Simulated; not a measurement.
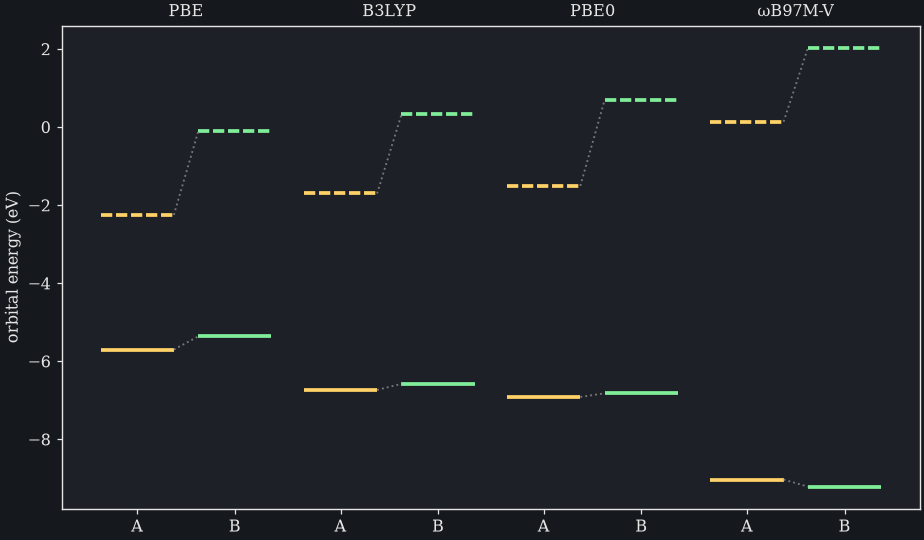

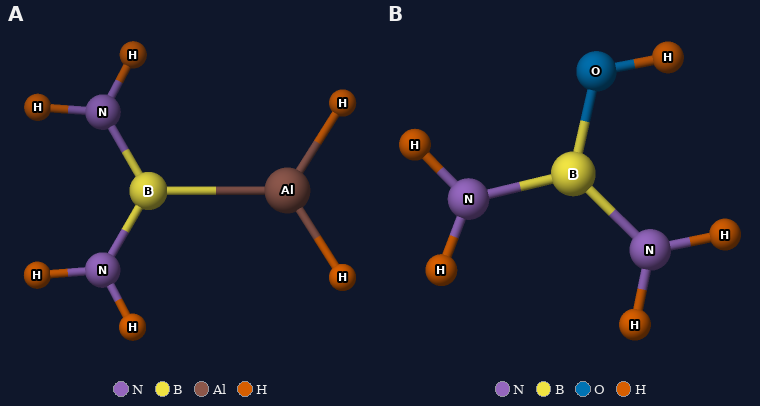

One change: A, AlBN₂H₆ (SMILES N[B](N)[AlH2]), becomes B, BN₂H₅O (SMILES NB(N)O). AlH₂ on B is replaced by OH. HOMO (solid) and LUMO (dashed) computed in def2-TZVPP at PBE0-D4/def2-TZVP geometries, both minima by their frequencies, gas phase. Empty levels above zero depend strongly on the basis.

Q: What does the change do to HOMO and LUMO?

A: PBE: the HOMO rises by 0.34 eV, the LUMO rises by 2.14 eV, and the separation goes from 3.45 to 5.25 eV. B3LYP: the HOMO rises by 0.16 eV, the LUMO rises by 2.02 eV, and the separation goes from 5.03 to 6.90 eV. PBE0: the HOMO rises by 0.09 eV, the LUMO rises by 2.21 eV, and the separation goes from 5.41 to 7.52 eV. ωB97M-V: the HOMO falls by 0.18 eV, the LUMO rises by 1.90 eV, and the separation goes from 9.17 to 11.24 eV.

Q: Do the functionals agree on the effect?

A: Not on every direction; the HOMO shift lies between −0.18 and 0.34 eV and the LUMO shift between 1.90 and 2.21 eV, while the separations themselves differ by up to 6.0 eV between functionals.
